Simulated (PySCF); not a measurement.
# C3H8AsB: magnetic properties

What do calculations give for the magnetic properties of C3H8AsB (`B[AsH]CC=C`)?

Computed with PySCF 2.14.0 and routines of our own; the level stands in each step. Atoms count from 0.

### Step 1. The system as given

13 atoms, charge 0, multiplicity 1; geometry from: GFN2-xTB.

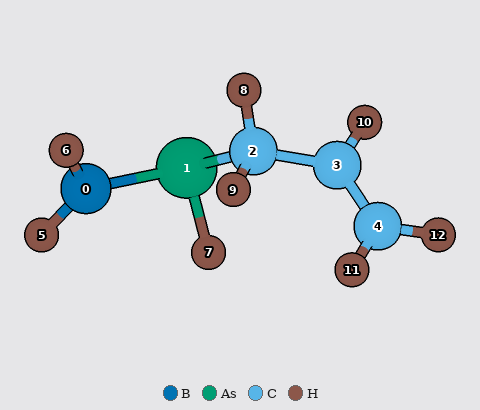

The starting geometry (boron blue, arsenic teal, carbon blue, hydrogen brown).

### Step 2. Geometry optimisation at PBE0-D3(BJ)/def2-SVP

Job settings and geometry (Å):

```
{"job": {"xc": "PBE0", "basis": "def2-SVP", "d3": "d3bj", "grid": 1, "kind": "geom"}, "charge": 0, "multiplicity": 1}
B      2.733989     0.136890     0.473916
As     1.247385     0.257956    -0.821897
C     -0.153669    -0.718716     0.260615
C     -1.514769    -0.341582    -0.188365
C     -2.351985     0.405083     0.512205
H      3.492565     1.017215     0.614401
H      2.943798    -0.863433     1.048398
H      0.808743     1.643392    -0.428631
H      0.027901    -1.784882     0.093608
H     -0.018172    -0.501104     1.321357
H     -1.797425    -0.694477    -1.174077
H     -2.096056     0.771711     1.493709
H     -3.326694     0.672434     0.141258
```

Run with:

```
> OMP_NUM_THREADS=1 python excited_run.py task.json out
```

The driver reads the jobs from task.json and runs them one after another.

The program printed:

```text
step   0  E = -2378.96842766  max force = 0.016374
step   1  E = -2378.97164475  max force = 0.003006
step   2  E = -2378.97180839  max force = 0.002143
step   3  E = -2378.97191199  max force = 0.002826
step   4  E = -2378.97201897  max force = 0.002014
step   5  E = -2378.97208017  max force = 0.000977
step   6  E = -2378.97212012  max force = 0.001170
step   7  E = -2378.97215380  max force = 0.001102
step   8  E = -2378.97217601  max force = 0.000886
step   9  E = -2378.97219105  max force = 0.000319
step  10  E = -2378.97219435  max force = 0.000116
optimisation converged
```

Run time: 51 s. Hardware: 1 thread of Arm Neoverse V1, shared host; peak memory 0.56 GiB.

Relaxation path:

```tsv
step	energy from step 0 (eV)	largest force component (eV/Å)
0	0.0000	0.8420
1	-0.0875	0.1546
2	-0.0920	0.1102
3	-0.0948	0.1453
4	-0.0977	0.1036
5	-0.0994	0.0502
6	-0.1005	0.0602
7	-0.1014	0.0567
8	-0.1020	0.0456
9	-0.1024	0.0164
10	-0.1025	0.0060
```

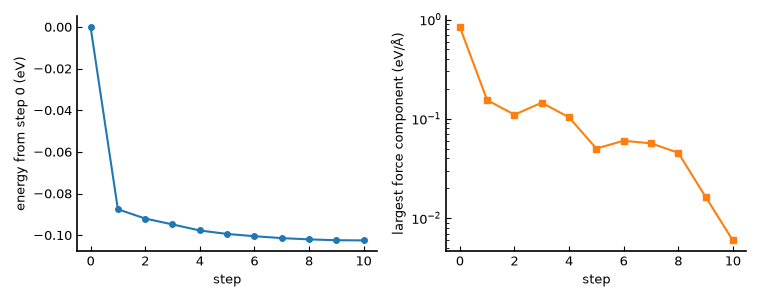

Energy and force, step by step.

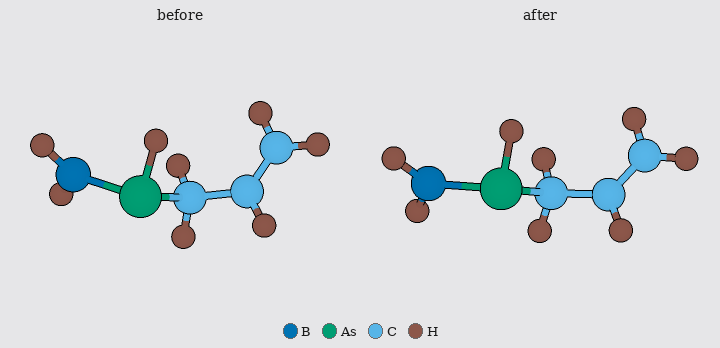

The geometry before (left) and after (right).

Distances of close pairs at the start and the end, largest changes first:

```tsv
bond	before (Å)	after (Å)	change (Å)
B0–H5	1.171	1.207	+0.036
B0–H6	1.172	1.208	+0.036
As1–C2	2.022	1.988	-0.034
C4–H11	1.079	1.095	+0.016
C4–H12	1.077	1.093	+0.016
C3–H10	1.084	1.097	+0.013
C3–C4	1.323	1.335	+0.012
As1–H7	1.505	1.515	+0.010
```

The end geometry stands in the next job.

```tsv
at the end point	value
point group (found at 0.08 Å tolerance)	C1
rotational constants (GHz, main isotopes)	9.963, 1.512, 1.422
dipole moment (D)	0.96
```

### Step 3. Magnetic properties: GIAO BHandHLYP/pcSseg-1

Job settings and geometry (Å):

```
{"job": {"kind": "mag", "xc": "BHandHLYP", "basis": "pcSseg-1", "isotopologues": 2}, "charge": 0, "multiplicity": 1}
B      2.896626     0.057491     0.363223
As     1.225905     0.433568    -0.609324
C     -0.177915    -0.573682     0.373923
C     -1.522975    -0.327786    -0.212559
C     -2.516337     0.318313     0.402350
H      3.764810     0.894896     0.398997
H      3.112300    -1.061345     0.764358
H      0.910572     1.845085    -0.158114
H      0.120372    -1.629480     0.270230
H     -0.147659    -0.310722     1.439958
H     -1.678065    -0.692166    -1.236046
H     -2.400861     0.707536     1.419308
H     -3.480162     0.479088    -0.086748
```

With the program's defaults for keys left out, this is: GIAO BHandHLYP/pcSseg-1 magnetisability, rotational g tensor and spin-rotation constants, non-relativistic, gas phase.

The program printed:

```text
coarse grid: 47832 points
cycle   1  E = -2379.4012430299  dE = -5.110e-01  |g| = 5.889e-01  |ddm| = 3.134e+00
cycle   2  E = -2379.4206288701  dE = -1.939e-02  |g| = 3.458e-01  |ddm| = 4.103e-01
cycle   3  E = -2379.4301835398  dE = -9.555e-03  |g| = 6.906e-02  |ddm| = 2.280e-01
cycle   4  E = -2379.4308298196  dE = -6.463e-04  |g| = 1.441e-02  |ddm| = 6.897e-02
cycle   5  E = -2379.4308802535  dE = -5.043e-05  |g| = 5.542e-03  |ddm| = 2.070e-02
cycle   6  E = -2379.4308886086  dE = -8.355e-06  |g| = 1.753e-03  |ddm| = 5.979e-03
final grid: 100888 points
cycle   7  E = -2379.4308835699  dE =  9.050e-08  |g| = 2.048e-03  |ddm| = 3.515e-03
cycle   8  E = -2379.4308830136  dE =  5.563e-07  |g| = 2.576e-03  |ddm| = 3.565e-03
cycle   9  E = -2379.4308846235  dE = -1.610e-06  |g| = 1.297e-04  |ddm| = 1.928e-03
cycle  10  E = -2379.4308846284  dE = -4.862e-09  |g| = 4.102e-05  |ddm| = 1.714e-04
cycle  11  E = -2379.4308846291  dE = -7.253e-10  |g| = 1.287e-05  |ddm| = 6.578e-05
converged SCF energy = -2379.4308846291

Magnetisability tensor (1e-30 J/T^2)
    -1059.52       14.33      131.68
       14.33     -976.28       -5.87
      131.68       -5.87    -1087.82
isotropic -1041.21   principal values   -1206.95   -976.71   -939.96
isotropic susceptibility -62.703 1e-6 cm^3/mol

Inertial axes            a          b          c
rot. const./GHz      9.9634     1.5122     1.4216
chi total           -65.474    -61.066    -61.569
chi diamagnetic    -223.750   -885.993   -933.436
chi paramagnetic    158.275    824.927    871.868
quadrupole/D A       -1.231     -1.116      2.347
g nuclear            0.6685     0.5719     0.5680
g electronic        -0.7409    -0.5860    -0.5823
g total             -0.0724    -0.0142    -0.0143

Spin-rotation constants (kHz, H = +C I.J)
atom  isotope        aa         bb         cc
  0    11B        4.124      0.657      0.461
  1   75As       12.352      2.315      2.296
  5     1H        0.361     -0.091     -0.023
  6     1H       -0.831      0.104     -0.038
  7     1H       -0.981     -0.114      0.022
  8     1H       -0.908     -0.106     -0.025
  9     1H       -0.998     -0.073     -0.022
 10     1H       -0.963     -0.066      0.047
 11     1H       -0.998     -0.083      0.044
 12     1H        0.170     -0.068     -0.139
  2    13C*       1.493      0.225      0.248
  3    13C*       3.386      0.464      0.538
  4    13C*       3.099      0.422      0.448
* in the singly substituted isotopologue

Isotopologues: g along a, b, c
2H    at 5,6,7,8,9,10,1    -0.0539    -0.0121    -0.0123
10B   at 0                 -0.0731    -0.0145    -0.0146
```

Wall time 17 s (1 thread of Arm Neoverse V1, shared host); peak memory 0.89 GiB.

From this job:

```tsv
quantity	value
magnetisability	-1041·10⁻³⁰ J/T²
molar susceptibility	-62.7·10⁻⁶ cm³/mol
rotational g (a, b, c)	-0.0724, -0.0142, -0.0143
```

### Step 4. Magnetic properties: GIAO HSE06/3-21G

The job, as its differences from that of step 3:

```diff
@@ -1,2 +1,2 @@
-{"job": {"kind": "mag", "xc": "BHandHLYP", "basis": "pcSseg-1", "isotopologues": 2}, "charge": 0, "multiplicity": 1}
+{"job": {"kind": "mag", "xc": "HSE06", "basis": "3-21G"}, "charge": 0, "multiplicity": 1}
 B      2.896626     0.057491     0.363223
```

Level: GIAO HSE06/3-21G magnetisability, rotational g tensor and spin-rotation constants, non-relativistic, gas phase.

The program printed:

```text
coarse grid: 47832 points
cycle   1  E = -2367.7669140029  dE = -1.857e+00  |g| = 2.814e-01  |ddm| = 3.336e+00
cycle   2  E = -2367.7689808491  dE = -2.067e-03  |g| = 2.698e-01  |ddm| = 7.819e-01
cycle   3  E = -2367.7910376962  dE = -2.206e-02  |g| = 5.950e-02  |ddm| = 4.519e-01
cycle   4  E = -2367.7922241946  dE = -1.186e-03  |g| = 2.219e-02  |ddm| = 1.226e-01
cycle   5  E = -2367.7923468918  dE = -1.227e-04  |g| = 9.656e-03  |ddm| = 2.973e-02
cycle   6  E = -2367.7923741899  dE = -2.730e-05  |g| = 1.136e-03  |ddm| = 1.170e-02
cycle   7  E = -2367.7923745731  dE = -3.832e-07  |g| = 3.565e-04  |ddm| = 2.276e-03
final grid: 100888 points
cycle   8  E = -2367.7923538929  dE =  5.165e-08  |g| = 4.529e-04  |ddm| = 1.532e-03
cycle   9  E = -2367.7923538680  dE =  2.484e-08  |g| = 6.356e-04  |ddm| = 1.704e-03
cycle  10  E = -2367.7923540608  dE = -1.927e-07  |g| = 3.937e-05  |ddm| = 1.044e-03
cycle  11  E = -2367.7923540613  dE = -5.411e-10  |g| = 9.485e-06  |ddm| = 7.365e-05
converged SCF energy = -2367.7923540613

Magnetisability tensor (1e-30 J/T^2)
    -1077.22        9.35      132.29
        9.35     -983.84       -3.97
      132.29       -3.97    -1135.28
isotropic -1065.45   principal values   -1242.00   -985.13   -969.21
isotropic susceptibility -64.163 1e-6 cm^3/mol

Inertial axes            a          b          c
rot. const./GHz      9.9634     1.5122     1.4216
chi total           -66.622    -63.068    -62.799
chi diamagnetic    -223.036   -885.389   -932.684
chi paramagnetic    156.414    822.321    869.885
quadrupole/D A       -1.272     -0.970      2.242
g nuclear            0.6685     0.5719     0.5680
g electronic        -0.7321    -0.5842    -0.5810
g total             -0.0637    -0.0123    -0.0130

Spin-rotation constants (kHz, H = +C I.J)
atom  isotope        aa         bb         cc
  0    11B        3.475      0.553      0.380
  1   75As        9.706      1.839      1.832
  5     1H        0.387     -0.097     -0.029
  6     1H       -0.850      0.105     -0.044
  7     1H       -1.040     -0.121      0.018
  8     1H       -1.020     -0.115     -0.030
  9     1H       -1.082     -0.086     -0.036
 10     1H       -1.016     -0.083      0.032
 11     1H       -1.046     -0.094      0.034
 12     1H        0.115     -0.081     -0.147
  2    13C*       1.093      0.168      0.188
  3    13C*       2.694      0.354      0.420
  4    13C*       2.536      0.329      0.364
* in the singly substituted isotopologue
```

It took 12 s on 1 thread of Arm Neoverse V1, shared host; peak memory 0.69 GiB.

In short:

```tsv
quantity	value
magnetisability	-1065·10⁻³⁰ J/T²
molar susceptibility	-64.2·10⁻⁶ cm³/mol
rotational g (a, b, c)	-0.0637, -0.0123, -0.0130
```

### Step 5. Magnetic properties: common gauge origin B3LYP/pcseg-1

The job, as its differences from that of step 4:

```diff
@@ -1,2 +1,2 @@
-{"job": {"kind": "mag", "xc": "HSE06", "basis": "3-21G"}, "charge": 0, "multiplicity": 1}
+{"job": {"kind": "mag", "xc": "B3LYP", "basis": "pcseg-1", "scf": {"conv": 1e-07}, "gauge": [0, 0, 0]}, "charge": 0, "multiplicity": 1}
 B      2.896626     0.057491     0.363223
```

With the program's defaults for keys left out, this is: common gauge origin B3LYP/pcseg-1 magnetisability, rotational g tensor and spin-rotation constants, non-relativistic, gas phase.

The program printed:

```text
final grid: 100888 points
cycle   1  E = -2379.5517810945  dE = -5.603e-01  |g| = 2.903e-01  |ddm| = 3.487e+00
cycle   2  E = -2379.5484488868  dE =  3.332e-03  |g| = 3.195e-01  |ddm| = 6.430e-01
cycle   3  E = -2379.5774719415  dE = -2.902e-02  |g| = 3.758e-02  |ddm| = 3.464e-01
cycle   4  E = -2379.5778409736  dE = -3.690e-04  |g| = 1.949e-02  |ddm| = 7.311e-02
cycle   5  E = -2379.5779562248  dE = -1.153e-04  |g| = 4.281e-03  |ddm| = 2.343e-02
cycle   6  E = -2379.5779607942  dE = -4.569e-06  |g| = 1.980e-03  |ddm| = 7.091e-03
cycle   7  E = -2379.5779618128  dE = -1.019e-06  |g| = 6.806e-04  |ddm| = 2.666e-03
cycle   8  E = -2379.5779619324  dE = -1.196e-07  |g| = 9.460e-05  |ddm| = 6.665e-04
cycle   9  E = -2379.5779619353  dE = -2.863e-09  |g| = 2.562e-05  |ddm| = 1.797e-04
converged SCF energy = -2379.5779619353

Magnetisability tensor (1e-30 J/T^2)
    -1937.20      301.21     -654.41
      301.21    -6125.02     -498.96
     -654.41     -498.96    -6231.31
isotropic -4764.51   principal values   -6698.72  -5787.41  -1807.39
isotropic susceptibility -286.925 1e-6 cm^3/mol

Inertial axes            a          b          c
rot. const./GHz      9.9634     1.5122     1.4216
chi total          -109.253   -351.270   -400.254
chi diamagnetic    -223.615   -886.284   -933.657
chi paramagnetic    114.363    535.014    533.403
quadrupole/D A       -1.673     -0.836      2.509
g nuclear            0.6685     0.5719     0.5680
g electronic        -0.5353    -0.3801    -0.3563
g total              0.1332     0.1918     0.2117

Spin-rotation constants (kHz, H = +C I.J)
atom  isotope        aa         bb         cc
  0    11B        3.623      0.771      0.529
  1   75As       12.529      2.318      2.301
  5     1H       -0.199      0.547      0.394
  6     1H       -0.609      0.204      0.124
  7     1H       -0.334     -0.506     -0.210
  8     1H       -0.814     -0.547     -0.526
  9     1H       -1.437     -0.593     -0.531
 10     1H       -0.709     -0.395     -0.264
 11     1H       -0.541     -0.018     -0.066
 12     1H       -0.064      0.471      0.521
  2    13C*       0.928     -0.004     -0.021
  3    13C*       2.983      0.265      0.367
  4    13C*       2.840      0.371      0.412
* in the singly substituted isotopologue
```

Run time: 5.3 s. Hardware: 1 thread of Arm Neoverse V1, shared host; peak memory 0.59 GiB.

The run ended normally, but its values are not to be used for the molecule: a common gauge origin replaces GIAOs, so the magnetic properties depend on where the origin lies.

### Step 6. Magnetic properties: GIAO B3LYP/6-31G

The job, as its differences from that of step 5:

```diff
@@ -1,2 +1,2 @@
-{"job": {"kind": "mag", "xc": "B3LYP", "basis": "pcseg-1", "scf": {"conv": 1e-07}, "gauge": [0, 0, 0]}, "charge": 0, "multiplicity": 1}
+{"job": {"kind": "mag", "xc": "B3LYP", "basis": "6-31G", "scf": {"conv": 0.1, "max_cycle": 60}}, "charge": 0, "multiplicity": 1}
 B      2.896626     0.057491     0.363223
```

With the program's defaults for keys left out, this is: GIAO B3LYP/6-31G magnetisability, rotational g tensor and spin-rotation constants, non-relativistic, gas phase.

The program printed:

```text
final grid: 100888 points
cycle   1  E = -2379.4210657369  dE = -4.893e-01  |g| = 3.267e-01  |ddm| = 3.233e+00
cycle   2  E = -2379.4192938965  dE =  1.772e-03  |g| = 3.452e-01  |ddm| = 7.965e-01
cycle   3  E = -2379.4524519391  dE = -3.316e-02  |g| = 4.073e-02  |ddm| = 4.280e-01
converged SCF energy = -2379.4524519391

Magnetisability tensor (1e-30 J/T^2)
    -1028.97       -1.13      124.74
       -1.13     -909.24       37.12
      124.74       37.12     -997.69
isotropic -978.63   principal values   -1141.86   -925.55   -868.49
isotropic susceptibility -58.935 1e-6 cm^3/mol

Inertial axes            a          b          c
rot. const./GHz      9.9634     1.5122     1.4216
chi total           -63.681    -58.594    -54.529
chi diamagnetic    -222.606   -884.691   -931.952
chi paramagnetic    158.925    826.097    877.423
quadrupole/D A       -0.948     -1.103      2.051
g nuclear            0.6685     0.5719     0.5680
g electronic        -0.7439    -0.5869    -0.5860
g total             -0.0754    -0.0150    -0.0181

Spin-rotation constants (kHz, H = +C I.J)
atom  isotope        aa         bb         cc
  0    11B        3.759      0.598      0.413
  1   75As       10.457      1.949      1.954
  5     1H        0.377     -0.097     -0.028
  6     1H       -0.829      0.101     -0.046
  7     1H       -1.052     -0.123      0.012
  8     1H       -0.984     -0.113     -0.020
  9     1H       -1.064     -0.080     -0.025
 10     1H       -1.005     -0.073      0.043
 11     1H       -1.051     -0.090      0.041
 12     1H        0.143     -0.078     -0.146
  2    13C*       1.374      0.216      0.234
  3    13C*       3.032      0.403      0.478
  4    13C*       2.811      0.369      0.403
* in the singly substituted isotopologue
```

Wall time 7.2 s (1 thread of Arm Neoverse V1, shared host); peak memory 0.66 GiB.

A normal end doesn't make this result sound: the SCF threshold of 0.1 Eh is far too loose.

### Step 7. Magnetic properties side by side

```tsv
level	ξ (10⁻³⁰ J/T²)	g(a)	g(b)	gap (eV)	functions	time
GIAO BHandHLYP/pcSseg-1	-1041	-0.0724	-0.0142	6.97	149	17 s
GIAO HSE06/3-21G	-1065	-0.0637	-0.0123	4.32	74	12 s
```

### Step 8. Summary of results

| quantity | value |
| --- | --- |
| point group | C1 |
| rotational constants (main isotopes) | 9.96, 1.51, 1.42 GHz |
| magnetisability (step 3, GIAO BHandHLYP/pcSseg-1) | -1041·10⁻³⁰ J/T² |
| molar susceptibility (step 3, GIAO BHandHLYP/pcSseg-1) | -62.7·10⁻⁶ cm³/mol |
| rotational g (a, b, c) (step 3, GIAO BHandHLYP/pcSseg-1) | -0.0724, -0.0142, -0.0143 |
| magnetisability over the levels | -1065 to -1041·10⁻³⁰ J/T² |
| runs | 0 failed, 2 ended on unsound input |

In words: Over 10 steps the energy fell by 0.102 eV; of the close pairs, B0–H5 changed most, 1.171 to 1.207 Å. Steps that list no spin-orbit terms leave them out, which matters at and beside the heavy atoms. The magnetisability spreads by 2.3 % over 2 levels, from GIAO HSE06/3-21G (12 s) to GIAO BHandHLYP/pcSseg-1 (17 s); the runs took 12 s to 17 s. Two levels can agree by chance, so this spread shows no convergence. Vibrational averaging and real surroundings are missing from these values.
